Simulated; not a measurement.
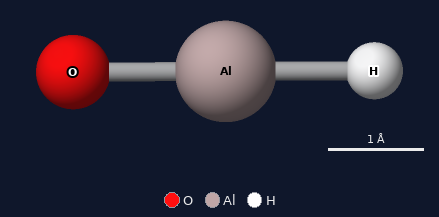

The input geometry (ball-and-stick view, seen at a tilt). Sticks mark near contacts. Bond lengths as drawn: Al–H 1.57 Å and Al–O 1.60 Å.

# Single-point calculation of AlHO

System: AlHO.
Method: CAM-B3LYP/def2-TZVPP, RKS.

The geometry was optimised with B3LYP/def2-SVP.

The input
```yaml
crystal:
  periodic: [false, false, false]
  atoms:
    - {symbol: O, position_ang: [0.336574, -0.670363, 1.487197]}
    - {symbol: Al, position_ang: [-0.364210, -0.393496, 0.070244]}
    - {symbol: H, position_ang: [-1.048064, -0.123340, -1.312440]}
basis:
  gaussian: {orbitals: def2-TZVPP}
hamiltonian: {xc: {name: CAM-B3LYP}}
```

Launched with:
```bash
dft run job.yaml --threads 1 --pin off --max-ram 3480MiB --events-out events.jsonl --progress --plain --runs-dir runs
```

Log
```
Functional definition: CAM-B3LYP
  name "CAM-B3LYP"
  parameter alpha = 0.19
  parameter beta = 0.46
  parameter omega = 0.33/bohr
  parameter ac = 0.81
  exchange = (1 - alpha - beta)*b88_x + beta*b88_x_sr(omega) + alpha*exact_x + beta*exact_x_lr(omega)
  correlation = (1 - ac)*vwn5_c + ac*lyp_c
498 factors; their error is unknown
123 factors; integrals over basis functions are off by at most 8.1e-5 eV
mean field evaluation 1: about -8649.5329 eV, gradient 7.4e1 eV
mean field evaluation 2: about -8514.5783 eV, gradient 2.0e2 eV
mean field evaluation 4: about -8660.0077 eV, gradient 2.2e0 eV
mean field evaluation 8: about -8660.0194 eV, gradient 1.0e-1 eV
mean field evaluation 16: about -8660.0295 eV, gradient 8.8e-5 eV
mean field -8660.02949380 eV, -318.2502139183 hartree, gradient 8.8e-5 eV, S^2 0.000000; 0 other end points of the search recorded, 0 dependent functions left out
reference -8660.02958924 eV, -318.2502174255 hartree; 11, 11 occupied and 76, 76 virtual orbitals, 498 factors
Total energy: -8660.02958924 eV, -318.2502174255 hartree
```

Summary

- outcome: converged
- total energy: −318.250217 hartree
- basis functions: 87
- SCF solution under orbital rotations: stable
- hardware: 1 thread of Arm Neoverse V2, 128 GiB of memory available, shared host
- wall time: 1 s
- peak memory: 0.11 GiB
